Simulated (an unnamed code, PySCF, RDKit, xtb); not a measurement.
# SnSiNF: a search for the lowest isomer

Task: start from the formula SnSiNF, draw up candidate structures, narrow them down in stages, and characterise the one that lies lowest at 298.15 K.

Plan: many cheap relaxations first (GFN2-xTB), then density-functional screening, relaxation at PBE0-D3(BJ)/def2-SVP, vibrations and a final energy. The numbers are computed, not measured.

8 further runs of the same task are left out: 8 set aside as unsound or not needed.

## 1. Candidates

All bonding patterns within simple valence rules are listed by program: one Lewis structure each, at most two rings and one unusual centre or charged pair. O–O, O–halogen and N–halogen bonds and N–N–N chains are not drawn. That gives 6 candidates.

| label | SMILES | spin |
| --- | --- | --- |
| c020 | [F][Sn]1=[Si]=[N]1 | singlet |
| c598 | [N]#[Sn][Si]F | singlet |
| c713 | [N]#[Sn][Si]F | triplet |
| c868 | F[Si]1=[Sn]=[N]1 | singlet |
| c908 | N#[Si][Sn][F] | triplet |
| c923 | N#[Si][Sn][F] | singlet |

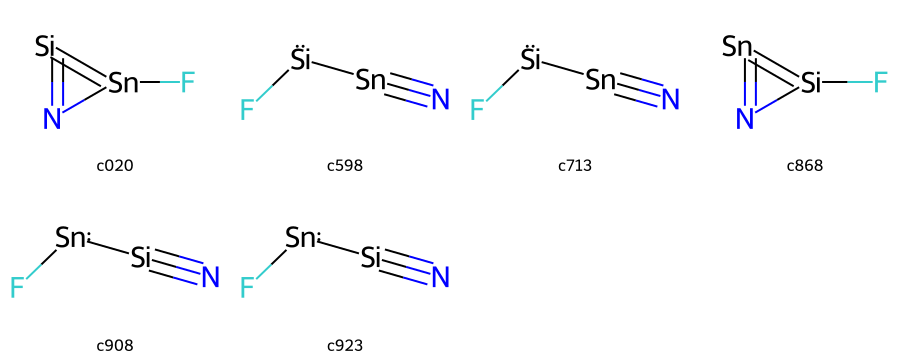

Structural formulas of the candidates.

Candidates are built by distance geometry, with a force field where one applies, in up to four conformers (letters a to d). 7 starts with atoms placed at random are added, to find patterns that the rules miss.

## 2. Cheap relaxation of all starts

All 15 starts are relaxed the same way. One of them, c650 (atoms placed at random), in full:

File start.xyz:

```xyz
4
c650
F     -0.650300     1.015740    -1.105790
N      1.143150     0.531460    -0.672670
Si    -0.522130    -1.421980     0.749010
Sn    -0.441430     1.412600     1.177440
```

On the command line:

```
$ xtb start.xyz --gfn 2 --opt
```

The log of the run, cut to the lines that bear on the results:

```text
* xtb version 6.7.1
[...]
          :  # basis functions                  28          :
[...]
          :  # electrons                        20          :
[...]
          :  Hamiltonian                  GFN2-xTB          :
[...]
          :  net charge                          0          :
          :  unpaired electrons                  0          :
[...]
   *** convergence criteria satisfied after 126 iterations ***
[...]
   *** GEOMETRY OPTIMIZATION CONVERGED AFTER 54 ITERATIONS ***
[...]
   *** convergence criteria satisfied after 3 iterations ***
[...]
         ::                     SUMMARY                     ::
         :::::::::::::::::::::::::::::::::::::::::::::::::::::
         :: total energy             -11.557748784749 Eh    ::
         :: gradient norm              0.000245261969 Eh/a0 ::
         :: HOMO-LUMO gap              2.914471206831 eV    ::
         ::.................................................::
         :: SCC energy               -11.597651593673 Eh    ::
         :: -> isotropic ES            0.031121307577 Eh    ::
         :: -> anisotropic ES          0.012734822952 Eh    ::
         :: -> anisotropic XC         -0.011957607631 Eh    ::
         :: -> dispersion             -0.003376628190 Eh    ::
         :: repulsion energy           0.039902808924 Eh    ::
         :: add. restraining           0.000000000000 Eh    ::
         :: total charge              -0.000000000000 e     ::
         :::::::::::::::::::::::::::::::::::::::::::::::::::::
[...]
        10        2.0000           -0.3411525              -9.2832 (HOMO)
        11                         -0.2340477              -6.3688 (LUMO)
[...]
     #   Z          covCN         q      C6AA      α(0)
     1   9          0.684    -0.453    14.226     4.453
     2   7          1.644    -0.416    31.495     8.277
     3  14          1.001     0.408   221.613    32.341
     4  50          1.686     0.461   440.532    45.125
[...]
     #   Z sym  total        # sym  WBO       # sym  WBO       # sym  WBO
 ---------------------------------------------------------------------------
     1   9      0.982 --     4      0.959
     2   7      3.347 --     3      2.114     4      1.213
     3  14      2.468 --     2      2.114     4      0.350
     4  50      2.522 --     2      1.213     1      0.959     3      0.350
 ---------------------------------------------------------------------------
[...]
molecular dipole:
                 x           y           z       tot (Debye)
 q only:       -0.062      -0.746       1.104
   full:       -0.071       0.291       1.234       3.226
molecular quadrupole (traceless):
[...]
          | TOTAL ENERGY              -11.557748784749 Eh   |
          | GRADIENT NORM               0.000245261969 Eh/α |
          | HOMO-LUMO GAP               2.914471206831 eV   |
           -------------------------------------------------
[...]
```

## 3. Distinct minima at GFN2-xTB

15 of the 15 relaxations converged; 8 ended on a minimum already found. 7 distinct structures remain:

| label | start | SMILES after | spin | energy (kcal/mol) |
| --- | --- | --- | --- | --- |
| c110 | random and drawn | [F][Sn][N][Si] ‡ | singlet | 0.0 |
| c767 | random and drawn | [F][Si][N][Sn] ‡ | singlet | 12.1 |
| c501 | random | N#[Si][Sn][F] | singlet | 21.7 |
| c923a | drawn | N#[Si][Sn][F] | singlet | 21.8 |
| c908a | drawn | N#[Si][Sn][F] | triplet | 68.2 |
| c598a | drawn | [N]#[Sn][Si]F | singlet | 79.5 |
| c713a | drawn | [N]#[Sn][Si]F | triplet | 102.2 |

‡ marks the bonded skeleton alone, with all bonds drawn single: no Lewis structure was assigned that passes a check against the bond lengths.

GFN2-xTB has no spin polarisation, so it can't rank spin states and is rough for open shells.

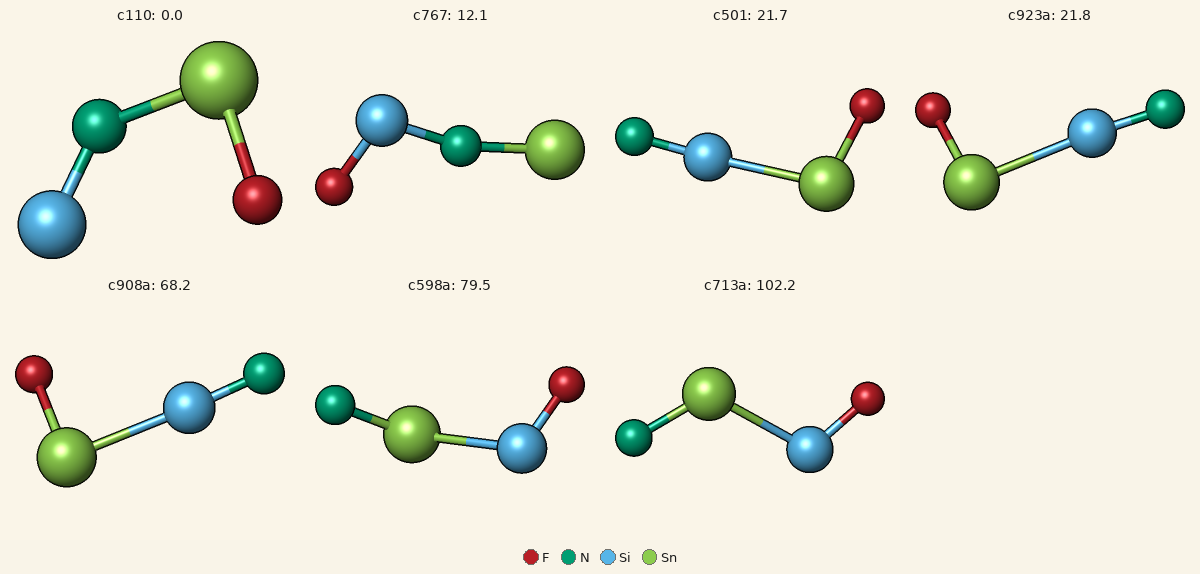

The 7 lowest minima that did not fall apart, with their GFN2-xTB energies in kcal/mol.

## 4. Second filter: single points

A choice of the minima (the low ones first, few conformers of a pattern, up to a cap) and the lowest that fell apart get a single point at r2SCAN-D4/def2-SVP on the tight-binding geometry, and one at HF/STO-3G for comparison. The lowest singlets are also tried as triplets at the same geometry (label ending in t). The first, c110:

File input.yaml:

```yaml
crystal:
  periodic: [false, false, false]
  atoms:
    - symbol: F
      position_ang: [-1.687918, -0.303014, -1.319633]
    - symbol: N
      position_ang: [1.059378, -0.502319, 0.218110]
    - symbol: Si
      position_ang: [1.575972, 0.736554, -0.678960]
    - symbol: Sn
      position_ang: [-0.759952, -1.448371, 0.199163]
basis:
  gaussian:
    orbitals: def2-SVP
total_charge: 0
hamiltonian:
  xc: {name: r2SCAN}
  dispersion: d4
scf:
  lower_state_search: "off"
```

On the command line:

```
$ dft run input.yaml --threads 1 --pin off --max-ram 2610MiB --events-out events.jsonl --progress --plain --runs-dir runs
```

The log of the run, cut to the lines that bear on the results:

```text
Warning: RAYON_NUM_THREADS=1 ignored (pool sized by the plan → 1); use --threads N
Functional definition: r2SCAN
  name "r2SCAN"
[...]
807 factors; their error is unknown
[...]
mean field -17909.85987495 eV, -658.1752106653 hartree, gradient 6.1e-6 eV, S^2 0.000000; 0 other end points of the search recorded, 0 dependent functions left out
reference -17909.85988448 eV, -658.1752110157 hartree; 26, 26 occupied and 46, 46 virtual orbitals, 807 factors
Total energy: -17909.88893571 eV, -658.1762786284 hartree
Checks for a lower state left out: stability, starts, cluster_reference, orbital_swaps, neighbouring_geometries, increment
```

Wall time 1.9 s (1 thread of Arm Neoverse V1, shared host).

Relative energies in kcal/mol, each column from its lowest structure that stays in one piece:

| label | SMILES | spin | GFN2-xTB | HF/STO-3G | r2SCAN-D4/def2-SVP |
| --- | --- | --- | --- | --- | --- |
| c767 | [F][Si][N][Sn] ‡ | singlet | 12.1 | 0.0 | 0.0 |
| c110 | [F][Sn][N][Si] ‡ | singlet | 0.0 | 20.2 | 7.6 |
| c767t | [F][Si][N][Sn] ‡ | triplet | – | – | 44.0 |
| c923a | N#[Si][Sn][F] | singlet | 21.8 | 90.0 | 64.2 |
| c501 | N#[Si][Sn][F] | singlet | 21.7 | 88.9 | 64.3 |
| c110t | [F][Sn][N][Si] ‡ | triplet | – | – | 68.4 |
| c923at | N#[Si][Sn][F] | triplet | – | – | 94.0 |

‡ marks the bonded skeleton alone, with all bonds drawn single: no Lewis structure was assigned that passes a check against the bond lengths.

## 5. Relaxing the best candidates

3 candidates are relaxed at PBE0-D3(BJ)/def2-SVP (chosen among the lowest in one piece, with other spins of them). The first, c767:

File input.yaml:

```yaml
crystal:
  periodic: [false, false, false]
  atoms:
    - {symbol: F, position_ang: [0.651226, -2.015835, -1.125827]}
    - {symbol: "N", position_ang: [0.786350, 0.213969, 0.129886]}
    - {symbol: Si, position_ang: [-0.270652, -1.086624, -0.127310]}
    - {symbol: Sn, position_ang: [1.534927, 1.788670, 0.733002]}
basis:
  gaussian: {orbitals: def2-SVP}
magnetization: {spin_polarized: false}
hamiltonian: {xc: {name: PBE0}, dispersion: d3bj}
scf: {lower_state_search: "off"}
relax: {f_tol: 0.003}
```

On the command line:

```
$ dft run input.yaml --threads 1 --pin off --max-ram 2610MiB --events-out events.jsonl --progress --plain --runs-dir runs
```

The log of the run, cut to the lines that bear on the results:

```text
Warning: RAYON_NUM_THREADS=1 ignored (pool sized by the plan → 1); use --threads N
[...]
Functional definition: PBE0
  name "PBE0"
[...]
849 factors; integrals over basis functions are off by at most 4.5e-4 eV
[...]
mean field -17903.17447099 eV, -657.9295266014 hartree, gradient 1.8e-6 eV, S^2 0.000000; 0 other end points of the search recorded, 0 dependent functions left out
[...]
reference -17903.17449508 eV, -657.9295274868 hartree; 26, 26 occupied and 46, 46 virtual orbitals, 849 factors
relax step   1: F+E_penalty+E_count = -17903.27862220 eV  Δ(F+E_penalty+E_count) = +0.000e0 eV  max|allowed force component| = 1.295e0 eV/Å  Δτ_max = 0.0000 Å  (16 SCF iters, accepted)
[...]
relax step   6: F+E_penalty+E_count = -17903.32324730 eV  Δ(F+E_penalty+E_count) = -1.903e-4 eV  max|allowed force component| = 1.077e-2 eV/Å  Δτ_max = 0.0123 Å  (23 SCF iters, accepted)
[...]
relax step   7: F+E_penalty+E_count = -17903.32329022 eV  Δ(F+E_penalty+E_count) = -4.292e-5 eV  max|allowed force component| = 6.819e-4 eV/Å  Δτ_max = 0.0072 Å  (17 SCF iters, accepted)
Total energy: -17903.32331440 eV, -657.9349964956 hartree
Atom 0 at     0.645148    -2.048937    -1.144152 Å, force     0.000359     0.000130    -0.000137 eV/Å
Atom 1 at     0.757949     0.224822     0.161382 Å, force    -0.000528     0.000149     0.000682 eV/Å
Atom 2 at    -0.266271    -1.105803    -0.145317 Å, force     0.000097     0.000323     0.000018 eV/Å
Atom 3 at     1.565024     1.830098     0.737839 Å, force     0.000072    -0.000602    -0.000563 eV/Å
Dipole moment:     0.335800     0.913374     0.386560 e Å
Checks for a lower state left out: stability, starts, cluster_reference, orbital_swaps, neighbouring_geometries, increment
```

Run time: 17 s. Hardware: 1 thread of Arm Neoverse V1, shared host.

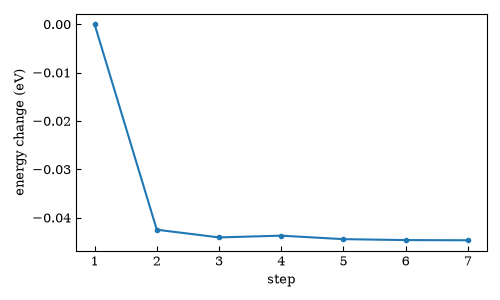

Energy along the run, all evaluated steps.

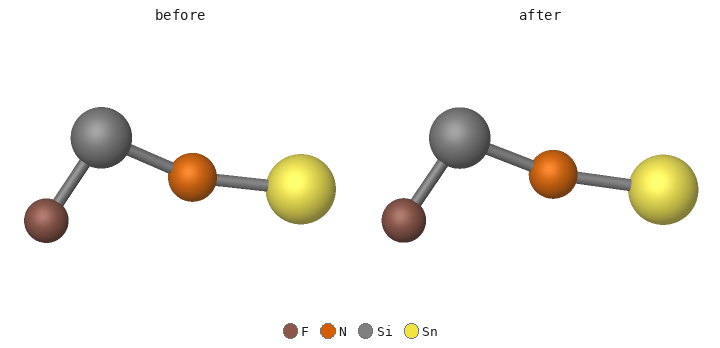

Before and after, at one scale.

After the run. Bond lengths: F1–Si3 1.649 Å, N2–Si3 1.707 Å, N2–Sn4 1.887 Å. Angles: F1–Si3–N2 102.9°, Si3–N2–Sn4 167.1°.

## 6. The relaxed candidates

| label | spin | r2SCAN-D4/def2-SVP (kcal/mol) | PBE0-D3(BJ)/def2-SVP, relaxed (kcal/mol) | time |
| --- | --- | --- | --- | --- |
| c767 | singlet | 0.0 | 0.0 | 17 s |
| c110 | singlet | 7.6 | 1.9 | 24 s |
| c767t | triplet | 44.0 | 32.6 | 51 s |

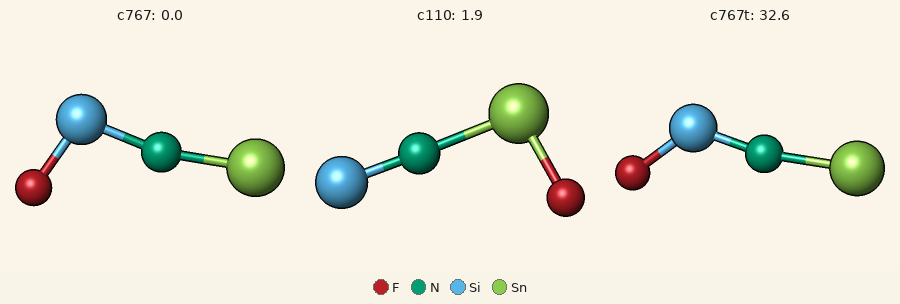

The relaxed structures, with energies at PBE0-D3(BJ)/def2-SVP in kcal/mol.

## 7. Are they minima? Harmonic frequencies

The lowest few in one piece go on as finalists. Harmonic vibrations at PBE0-D3(BJ)/def2-SVP test each finalist and give the zero-point energy and the thermal terms. The first, c767:

File input.yaml:

```yaml
crystal:
  periodic: [false, false, false]
  atoms:
    - {symbol: F, position_ang: [0.645148, -2.048937, -1.144152]}
    - {symbol: N, position_ang: [0.757949, 0.224822, 0.161382]}
    - {symbol: Si, position_ang: [-0.266271, -1.105803, -0.145317]}
    - {symbol: Sn, position_ang: [1.565024, 1.830098, 0.737839]}
basis:
  gaussian: {orbitals: def2-SVP}
scf: {lower_state_search: off}
phonons: {}
hamiltonian: {xc: {name: PBE0}, dispersion: d3bj}
```

On the command line:

```
$ dft run input.yaml --threads 1 --pin off --max-ram 2610MiB --events-out events.jsonl --progress --plain --runs-dir runs
```

The log of the run, cut to the lines that bear on the results:

```text
Warning: RAYON_NUM_THREADS=1 ignored (pool sized by the plan → 1); use --threads N
Functional definition: PBE0
  name "PBE0"
[...]
848 factors; integrals over basis functions are off by at most 4.3e-4 eV
[...]
mean field -17903.22024294 eV, -657.9312086894 hartree, gradient 1.6e-6 eV, S^2 0.000000; 0 other end points of the search recorded, 0 dependent functions left out
[...]
reference -17903.22026711 eV, -657.9312095777 hartree; 26, 26 occupied and 46, 46 virtual orbitals, 848 factors
[...]
848 factors; integrals over basis functions are off by at most 4.3e-4 eV
mean field -17903.22021142 eV, -657.9312075310 hartree, gradient 1.3e-6 eV, S^2 0.000000; 0 other end points of the search recorded, 0 dependent functions left out
[...]
reference -17903.22023559 eV, -657.9312084192 hartree; 26, 26 occupied and 46, 46 virtual orbitals, 848 factors
[...]
848 factors; integrals over basis functions are off by at most 4.3e-4 eV
[...]
848 factors; integrals over basis functions are off by at most 4.3e-4 eV
[...]
mean field -17903.22022373 eV, -657.9312079835 hartree, gradient 1.5e-6 eV, S^2 0.000000; 0 other end points of the search recorded, 0 dependent functions left out
[...]
reference -17903.22024790 eV, -657.9312088718 hartree; 26, 26 occupied and 46, 46 virtual orbitals, 848 factors
Total energy: -17903.32331090 eV, -657.9349963672 hartree
Atom 0 at     0.645148    -2.048937    -1.144152 Å, force     0.000357     0.000130    -0.000136 eV/Å
Atom 1 at     0.757949     0.224822     0.161382 Å, force    -0.000536     0.000139     0.000681 eV/Å
Atom 2 at    -0.266271    -1.105803    -0.145317 Å, force     0.000106     0.000331     0.000019 eV/Å
Atom 3 at     1.565024     1.830098     0.737839 Å, force     0.000072    -0.000601    -0.000563 eV/Å
Dipole moment:     0.335800     0.913374     0.386561 e Å
Vibrations: 77.20 88.03 277.35 488.86 827.55 1118.91 cm⁻¹, zero-point energy 0.178407 eV
Checks for a lower state left out: stability, starts, cluster_reference, orbital_swaps, neighbouring_geometries, increment
```

It took 49 s on 1 thread of Arm Neoverse V1, shared host.

## 8. Thermal terms of the finalists

At 298.15 K and 1 atm, ideal gas, rigid rotor and harmonic oscillator:

| label | SMILES | spin | point group | lowest mode (cm⁻¹) | zero-point (kcal/mol) | G − E (kcal/mol) |
| --- | --- | --- | --- | --- | --- | --- |
| c767 | [F][Si][N][Sn] ‡ | singlet | Cs | 77 | 4.1 | -15.6 |
| c110 | [F][Sn][N][Si] ‡ | singlet | Cs | 71 | 3.8 | -16.0 |
| c767t | F[Si][N][Sn] | triplet | Cs | 64 | 4.1 | -16.1 |

‡ marks the bonded skeleton alone, with all bonds drawn single: no Lewis structure was assigned that passes a check against the bond lengths.

## 9. Last filter: a higher level

Each finalist gets a single point at CCSD(T)/def2-TZVPP.

c767, CCSD(T)/def2-TZVPP:

input.yaml, as its differences from that of step 7:

```diff
@@ -8,5 +8,6 @@
 basis:
-  gaussian: {orbitals: def2-SVP}
-scf: {lower_state_search: off}
-phonons: {}
-hamiltonian: {xc: {name: PBE0}, dispersion: d3bj}
+  gaussian:
+    orbitals: def2-TZVPP
+correlation:
+  method: ccsd_t
+  frozen_orbitals: {"N": 1, Sn: 4, Si: 5, F: 1}
```

On the command line:

```
$ dft run input.yaml --threads 1 --pin off --max-ram 2610MiB --events-out events.jsonl --progress --plain --runs-dir runs
```

The log of the run, cut to the lines that bear on the results:

```text
Warning: RAYON_NUM_THREADS=1 ignored (pool sized by the plan → 1); use --threads N
Functional definition: HF
  name "HF"
[...]
1137 factors; integrals over basis functions are off by at most 9.0e-4 eV
[...]
mean field -17858.60996064 eV, -656.2918110530 hartree, gradient 1.7e-6 eV, S^2 0.000000; 0 other end points of the search recorded, 0 dependent functions left out; unrestricted orbitals would lower it
11 core orbitals not correlated: weight in the atoms' cores, before any rotation towards them, 1.000 or more for the frozen orbitals, at most 0.000 for the correlated occupied ones
reference -17858.60996064 eV, -656.2918110530 hartree; 15, 15 occupied and 128, 128 virtual orbitals, 1137 factors
second order -23.45710520 eV of doubles, -0.00000000 eV of singles
cycle   1  -22.17344158 eV  change     1.3e0 eV  update   1.9e-1
[...]
cycle  14  -23.11635428 eV  change   -1.3e-6 eV  update   7.5e-6
perturbative correction -1.03817688 eV, -0.0381522967 hartree
Total energy: -17882.76449180 eV, -657.1794737005 hartree
```

It took 88 s on 1 thread of Arm Neoverse V1, shared host; peak memory 1.2 GiB.

## 10. c110 at CCSD(T)/def2-TZVPP

File input.yaml:

```yaml
basis:
  gaussian:
    orbitals: def2-TZVPP
crystal:
  periodic: [false, false, false]
  atoms:
    - symbol: F
      position_ang: [-1.954913, -0.586453, -1.188148]
    - symbol: N
      position_ang: [0.830692, -0.212437, -0.164455]
    - symbol: Si
      position_ang: [2.104063, 0.700574, -0.385093]
    - symbol: Sn
      position_ang: [-0.792361, -1.418834, 0.156376]
magnetization:
  spin_polarized: false
  initial_magnetization: 0
correlation:
  method: ccsd_t
  frozen_orbitals: {"N": 1, Sn: 4, Si: 5, F: 1}
```

On the command line:

```
$ dft run input.yaml --threads 1 --pin off --max-ram 2610MiB --events-out events.jsonl --progress --plain --runs-dir runs
```

The log of the run, cut to the lines that bear on the results:

```text
Warning: RAYON_NUM_THREADS=1 ignored (pool sized by the plan → 1); use --threads N
Functional definition: HF
  name "HF"
[...]
1134 factors; integrals over basis functions are off by at most 7.7e-4 eV
[...]
mean field -17858.65650679 eV, -656.2935215924 hartree, gradient 8.1e-6 eV, S^2 0.000000; 1 other end points of the search recorded, 0 dependent functions left out
11 core orbitals not correlated: weight in the atoms' cores, before any rotation towards them, 1.000 or more for the frozen orbitals, at most 0.000 for the correlated occupied ones
reference -17858.65650679 eV, -656.2935215924 hartree; 15, 15 occupied and 128, 128 virtual orbitals, 1134 factors
second order -23.20467999 eV of doubles, -0.00000000 eV of singles
cycle   1  -22.10679178 eV  change     1.1e0 eV  update   1.6e-1
[...]
cycle  12  -22.97422942 eV  change   -1.9e-6 eV  update   8.5e-6
perturbative correction -0.98115243 eV, -0.0360566866 hartree
Total energy: -17882.61188864 eV, -657.1738656377 hartree
```

Wall time 81 s (1 thread of Arm Neoverse V1, shared host); peak memory 1.2 GiB.

Not all finalists finished at this level, so the ranking falls back on PBE0-D3(BJ)/def2-SVP.

For c767 the log finds that unrestricted Hartree-Fock orbitals lie lower, a sign to watch the closed-shell reference there.

## 11. Free energies and the winner

Energies in kcal/mol from c767; G adds the thermal terms to the PBE0-D3(BJ)/def2-SVP energy. The columns left of the relaxed level are at the tight-binding geometries.

| label | SMILES | spin | r2SCAN-D4/def2-SVP | PBE0-D3(BJ)/def2-SVP | G | share at equilibrium | T1 |
| --- | --- | --- | --- | --- | --- | --- | --- |
| c767 | [F][Si][N][Sn] ‡ | singlet | 0.0 | 0.0 | 0.0 | 92.2 % | 0.023 |
| c110 | [F][Sn][N][Si] ‡ | singlet | 7.6 | 1.9 | 1.5 | 7.8 % | 0.020 |
| c767t | F[Si][N][Sn] | triplet | 44.0 | 32.6 | 32.1 | < 0.1 % | – |

‡ marks the bonded skeleton alone, with all bonds drawn single: no Lewis structure was assigned that passes a check against the bond lengths.

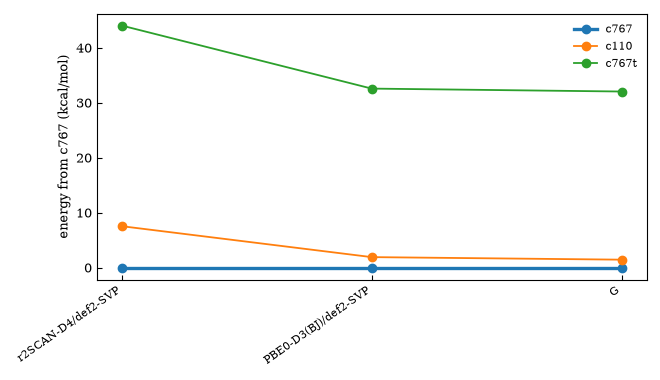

The finalists at each level, measured from c767.

Lowest found: c767, `[F][Si][N][Sn]` ‡, a singlet of point group Cs. Bond lengths: F1–Si3 1.649 Å, N2–Si3 1.707 Å, N2–Sn4 1.887 Å. Angles: F1–Si3–N2 102.9°, Si3–N2–Sn4 167.1°.

```xyz
4

F     0.6451   -2.0489   -1.1442
N     0.7579    0.2248    0.1614
Si   -0.2663   -1.1058   -0.1453
Sn    1.5650    1.8301    0.7378
```

‡ marks the bonded skeleton alone, with all bonds drawn single: no Lewis structure was assigned that passes a check against the bond lengths.

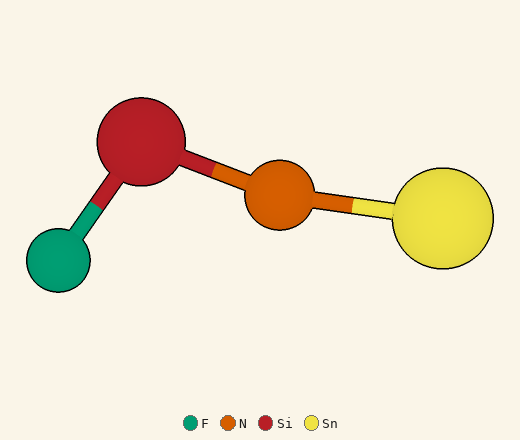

The lowest structure found, seen from a chosen angle (fluorine teal, nitrogen orange, silicon red, tin yellow).

(Continued in part 2 of 2.)
